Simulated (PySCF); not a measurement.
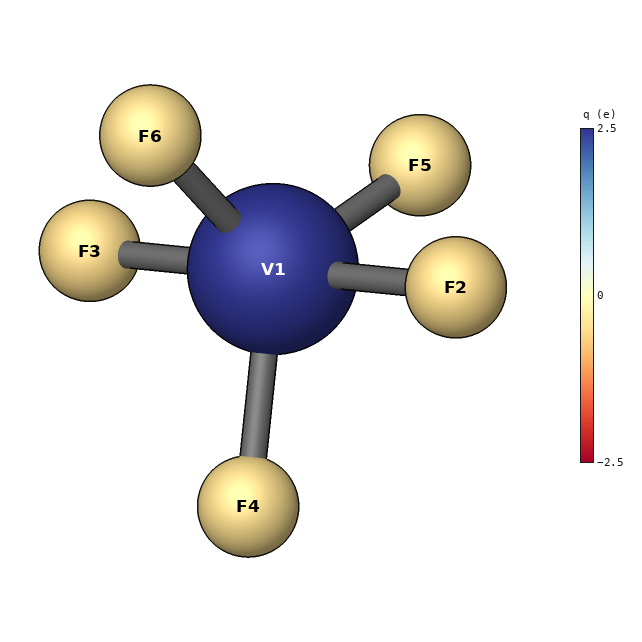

Atoms are coloured by their atomic polar tensor charges. The species is neutral and a spin singlet. Computed geometry: PBE/def2-SVP optimisation. Level of theory: RKS-based PBE, V def2-SVP, F def2-SVP; non-relativistic; density fitting (PySCF 2.14.0).

Give the atomic polar tensor charges atom by atom.

| atom | value (e) |
| --- | --- |
| V1 | 2.46 |
| F2 | −0.53 |
| F3 | −0.53 |
| F4 | −0.47 |
| F5 | −0.47 |
| F6 | −0.47 |

The search tried a few shapes and spins; others may lie lower.

Time and hardware: the PySCF run behind this (6 atoms in its input) took 21 s on 4 threads (processor not recorded).
